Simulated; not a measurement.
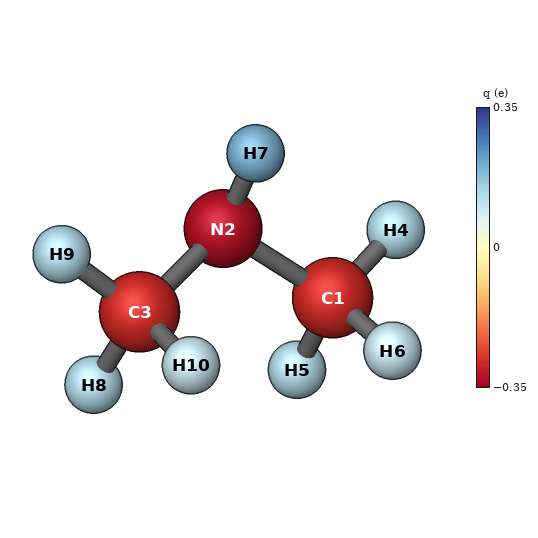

Atoms are coloured by their Mulliken charges. The geometry was computed by an optimisation with PBE0-D4/def2-TZVP. No frequency run is at hand to confirm it as a minimum. Level of theory: RKS PBE0-D4/def2-TZVP.

Which atom carries the highest charge (most positive or least negative)?

Answer. H7 (0.20 e).

And the lowest?

Answer. N2 (−0.32 e).

Give the Mulliken charges atom by atom.

| atom | value (e) |
| --- | --- |
| C1 | −0.28 |
| N2 | −0.32 |
| C3 | −0.28 |
| H4 | 0.13 |
| H5 | 0.12 |
| H6 | 0.10 |
| H7 | 0.20 |
| H8 | 0.12 |
| H9 | 0.13 |
| H10 | 0.10 |

Mulliken values depend strongly on the basis set and can even reverse the polarity of a bond.

Run time: the PBE0-D4/def2-TZVP relaxation behind this (10 atoms in its input) took 22 s of wall time on 2 threads (processor not recorded). The program was a development build.
